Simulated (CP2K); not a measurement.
# The C K edge of cyclopentanone in the gas phase

Cyclopentanone (C₅H₈O) as a free molecule: its C 1s excitations, computed by linear-response time-dependent DFT in CP2K (PBE with 45 % exact exchange, aug-cc-pVDZ basis) at a relaxed geometry; the core level is corrected by the GW2X method. Each line is drawn as a Gaussian of 0.6 eV full width. Dashed lines mark the ionisation thresholds.

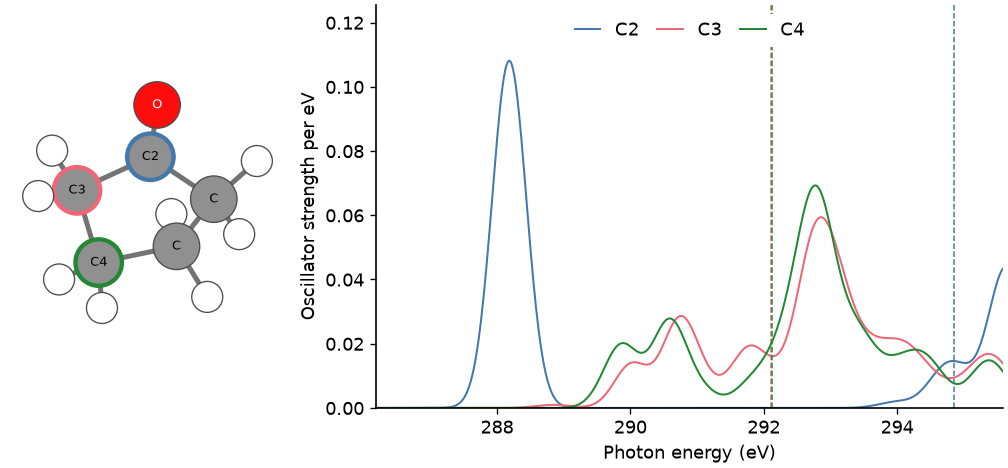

The first maxima lie at 288.2 eV for C2 (bonded to two C and O), 289.9 eV for C4 (bonded to two C and two H) and 290.1 eV for C3 (bonded to two C and two H). The level of C2 is the deepest: its ionisation energy, 294.8 eV, exceeds that of C3 by 2.7 eV. C3 and C4 stand for several atoms each with the same bonds; the curves are for one atom. Against measured spectra such C 1s lines come out up to 2.5 eV too high, by how much varies from molecule to molecule. Vibrations aren't included. Lines above the threshold stand for a continuum and depend on the basis set.

The run (CP2K, core-level spectrum, PBEh(45%), all-electron, C5H8O, 14 atoms, basis aug-cc-pVDZ) took 35 s on 2 threads of Arm Neoverse V2, shared host.
